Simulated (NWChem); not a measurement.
BNH₄: single-point calculation

System: BNH₄.
Method: HF/pcseg-1, RHF (NWChem 7.3.0).

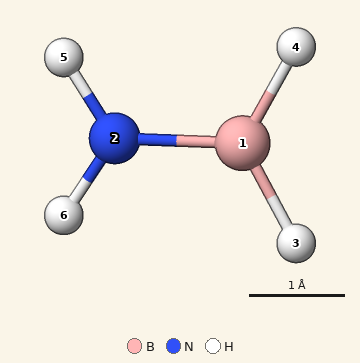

*The structure (ball-and-stick view, seen at a tilt; atoms are numbered from 1 in the order of the input).*

Bond lengths as drawn: B–H 1.20 Å, B–N 1.38 Å and H–N 1.01 Å.

## Input
```
start mymol
memory 2200 mb
charge 0
geometry units angstroms noautosym nocenter noautoz
  B    -0.156090   -3.430500   -3.952590
  N    -0.712380   -4.004690   -2.821720
  H     0.874180   -2.829450   -3.851410
  H    -0.720070   -3.550140   -5.001640
  H    -1.574420   -4.522870   -2.833820
  H    -0.293230   -3.943740   -1.909470
end
basis spherical bse
  B library pcseg-1
  N library pcseg-1
  H library pcseg-1
end
scf
  thresh 1e-08
  maxiter 80
  noprint "final vectors analysis"
end
task scf energy
```

Machine: 1 thread of Intel Xeon @ 2.50GHz (Skylake/Cascade Lake), 16 GiB of memory available, shared host.

Launched with:
```bash
nwchem mymol.nw > mymol.out
```

## Output
```
Northwest Computational Chemistry Package (NWChem) 7.3.0
             --------------------------------------------------------

           Job information
           ---------------

    nwchem branch   = 7.3.0
    use scalapack   = T
    input           = mymol.nw
    prefix          = mymol.
    data base       = ./mymol.db
    status          = startup
    nproc           =        1

           Memory information
           ------------------

    heap     =     72089600 doubles =      550.0 Mbytes
    stack    =     72089597 doubles =      550.0 Mbytes
    global   =    144179200 doubles =     1100.0 Mbytes (distinct from heap & stack)
    total    =    288358397 doubles =     2200.0 Mbytes
    verify   = yes
    hardfail = no

           Directory information
           ---------------------

  0 permanent = .
  0 scratch   = .

                                NWChem Input Module
                                -------------------

 Scaling coordinates for geometry "geometry" by  1.889725989
 (inverse scale =  0.529177249)

                             Geometry "geometry" -> ""
                             -------------------------

 Output coordinates in angstroms (scale by  1.889725989 to convert to a.u.)

  No.       Tag          Charge          X              Y              Z
 ---- ---------------- ---------- -------------- -------------- --------------
    1 B                    5.0000    -0.15609000    -3.43050000    -3.95259000
    2 N                    7.0000    -0.71238000    -4.00469000    -2.82172000
    3 H                    1.0000     0.87418000    -2.82945000    -3.85141000
    4 H                    1.0000    -0.72007000    -3.55014000    -5.00164000
    5 H                    1.0000    -1.57442000    -4.52287000    -2.83382000
    6 H                    1.0000    -0.29323000    -3.94374000    -1.90947000

      Atomic Mass
      -----------

      B                 11.009310
      N                 14.003070
      H                  1.007825

 Effective nuclear repulsion energy (a.u.)      32.3160905585

            Nuclear Dipole moment (a.u.)
            ----------------------------
        X                 Y               Z
 ---------------- ---------------- ----------------
   -14.1363787165  -113.4431423752  -100.3658605890

            XYZ format geometry
            -------------------
     6
 geometry
 B                    -0.15609000    -3.43050000    -3.95259000
 N                    -0.71238000    -4.00469000    -2.82172000
 H                     0.87418000    -2.82945000    -3.85141000
 H                    -0.72007000    -3.55014000    -5.00164000
 H                    -1.57442000    -4.52287000    -2.83382000
 H                    -0.29323000    -3.94374000    -1.90947000

 ==============================================================================
                                internuclear distances
 ------------------------------------------------------------------------------
       center one      |      center two      | atomic units |  angstroms
 ------------------------------------------------------------------------------
    2 N                |   1 B                |     2.61713  |     1.38493
    3 H                |   1 B                |     2.26212  |     1.19706
    4 H                |   1 B                |     2.26207  |     1.19704
    5 H                |   2 N                |     1.90081  |     1.00587
    6 H                |   2 N                |     1.90066  |     1.00578
 ------------------------------------------------------------------------------
                         number of included internuclear distances:          5
 ==============================================================================

 ==============================================================================
                                 internuclear angles
 ------------------------------------------------------------------------------
        center 1       |       center 2       |       center 3       |  degrees
 ------------------------------------------------------------------------------
    2 N                |   1 B                |   3 H                |   119.00
    2 N                |   1 B                |   4 H                |   119.01
    3 H                |   1 B                |   4 H                |   121.99
    1 B                |   2 N                |   5 H                |   123.23
    1 B                |   2 N                |   6 H                |   123.24
    5 H                |   2 N                |   6 H                |   113.53
 ------------------------------------------------------------------------------
                            number of included internuclear angles:          6
 ==============================================================================

                      Basis "ao basis" -> "" (spherical)
                      -----
  [basis functions not shown]

 Summary of "ao basis" -> "" (spherical)
 ------------------------------------------------------------------------------
       Tag                 Description            Shells   Functions and Types
 ---------------- ------------------------------  ------  ---------------------
 B                          pcseg-1                  6       14   3s2p1d
 N                          pcseg-1                  6       14   3s2p1d
 H                          pcseg-1                  3        5   2s1p

                                 NWChem SCF Module
                                 -----------------

  ao basis        = "ao basis"
  functions       =    48
  atoms           =     6
  closed shells   =     8
  open shells     =     0
  charge          =   0.00
  wavefunction    = RHF
  input vectors   = atomic
  output vectors  = ./mymol.movecs
  use symmetry    = F
  symmetry adapt  = F

 Summary of "ao basis" -> "ao basis" (spherical)
 ------------------------------------------------------------------------------
       Tag                 Description            Shells   Functions and Types
 ---------------- ------------------------------  ------  ---------------------
 B                          pcseg-1                  6       14   3s2p1d
 N                          pcseg-1                  6       14   3s2p1d
 H                          pcseg-1                  3        5   2s1p

 Forming initial guess at       0.0s

      Superposition of Atomic Density Guess
      -------------------------------------

 Sum of atomic energies:         -80.79655155

      Non-variational initial energy
      ------------------------------

 Total energy =     -81.768590
 1-e energy   =    -171.098893
 2-e energy   =      57.014213
 HOMO         =      -0.390532
 LUMO         =       0.016252

 Starting SCF solution at       0.1s

 ----------------------------------------------
         Quadratically convergent ROHF

 Convergence threshold     :          1.000E-08
 Maximum no. of iterations :           80
 Final Fock-matrix accuracy:          1.000E-10
 ----------------------------------------------

              iter       energy          gnorm     gmax       time
             ----- ------------------- --------- --------- --------
                 1      -81.4409585777  6.76D-01  2.19D-01      0.2
                 2      -81.4694209087  2.77D-01  1.02D-01      0.3
                 3      -81.4735546890  1.16D-01  3.81D-02      0.5
                 4      -81.4742688434  4.98D-03  1.90D-03      0.8
                 5      -81.4742708031  4.63D-06  1.33D-06      1.4
                 6      -81.4742708031  1.13D-10  3.99D-11      2.2

       Final RHF  results
       ------------------

         Total SCF energy =    -81.474270803121
      One-electron energy =   -173.272156478648
      Two-electron energy =     59.481795116997
 Nuclear repulsion energy =     32.316090558529

        Time for solution =      2.1s

             Final eigenvalues
             -----------------

              1
    1  -15.5465
    2   -7.5819
    3   -1.1638
    4   -0.7195
    5   -0.6867
    6   -0.5535
    7   -0.4621
    8   -0.4404
    9    0.1406
   10    0.1649
   11    0.2131
   12    0.2513
   13    0.2725
   14    0.3127
   15    0.4063
   16    0.4862
   17    0.4945
   18    0.7676

 center of mass
 --------------
 x =  -0.87323029 y =  -7.07957322 z =  -6.29378357

 moments of inertia (a.u.)
 ------------------
          60.076185308997         -14.249262626692          15.930179176891
         -14.249262626692          65.377566840591          19.594209179119
          15.930179176891          19.594209179119          30.769597905391

  Mulliken analysis of the total density
  --------------------------------------

    Atom       Charge   Shell Charges
 -----------   ------   -------------------------------------------------------
    1 B    5     4.73   2.00  0.63  0.27  1.48  0.29  0.06
    2 N    7     7.48   2.00  0.79  0.61  2.49  1.58  0.01
    3 H    1     1.09   0.80  0.28  0.01
    4 H    1     1.09   0.80  0.28  0.01
    5 H    1     0.80   0.72  0.04  0.04
    6 H    1     0.80   0.72  0.04  0.04

       Multipole analysis of the density wrt the origin
       ------------------------------------------------

     L   x y z        total         open         nuclear
     -   - - -        -----         ----         -------
     0   0 0 0     -0.000000      0.000000     16.000000

     1   1 0 0     -0.283778      0.000000    -14.136379
     1   0 1 0     -0.293011      0.000000   -113.443142
     1   0 0 1      0.576797      0.000000   -100.365861

     2   2 0 0     -9.794368      0.000000     26.860442
     2   1 1 0      2.695529      0.000000    110.730069
     2   1 0 1      1.328681      0.000000     80.034691
     2   0 2 0     -6.571268      0.000000    813.214067
     2   0 1 1     -2.423941      0.000000    699.567728
     2   0 0 2    -17.270797      0.000000    661.989396

 Task  times  cpu:        2.2s     wall:        2.2s
 Total times  cpu:        2.2s     wall:        2.2s
```

## Results in brief

| quantity | value |
| --- | --- |
| outcome | converged |
| total energy | −81.474271 hartree |
| basis functions | 48 |
| dipole moment | 1.80 D |
| wall time | 2.8 s |
| peak memory | 0.099 GiB |
